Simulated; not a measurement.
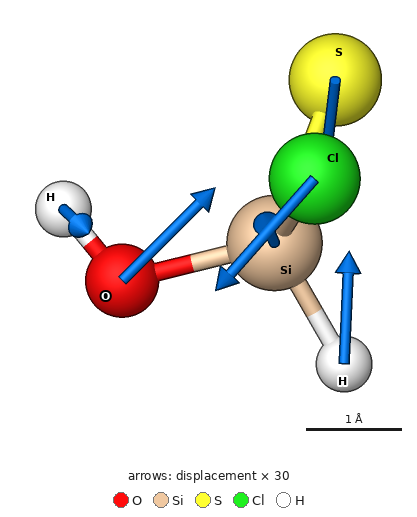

A relaxation of SiH2SOCl (multiplicity 2). The starting structure is drawn; blue arrows show the displacements, magnified 30 times. The two geometries are superimposed by the best rigid fit.

A ball-and-stick model, seen from a free direction.

The start comes from PBE-D4/def2-SVP.

Computed with UKS PBE0-D4/def2-TZVP. Settings: force threshold 0.005 eV/Å; at most 150 steps.

**What did the optimiser do to the structure, and how much energy did it gain?**

Over 6 geometry steps the energy falls by 0.054 eV. Largest force component: 0.98 eV/Å at the start, 0.0023 eV/Å at the end. The Cl atom moves most after the best rigid fit: 0.053 Å. Largest moves by element: Cl 0.053 Å, S 0.051 Å, O 0.047 Å, H 0.040 Å, Si 0.023 Å. Among the contacts that change: Cl–Si 2.097 → 2.054 Å, O–Si 1.666 → 1.627 Å, H–Si 1.489 → 1.471 Å, H–O 0.975 → 0.960 Å. Bond angles that change, for instance: S–Si–Cl 98.2° → 101.4°, Si–O–H 115.1° → 117.9°, S–Si–H 117.6° → 115.0°.

Run time: a run of the PBE0-D4/def2-TZVP relaxation behind this (6 atoms in its input) took 54 s of wall time on 4 threads of Arm Neoverse V1. Command: `dft run in.yaml --threads 4 --pin off --events-out ev --progress --plain --max-ram 10444MiB`. The host was shared, so the time is rough. The program was a development build.
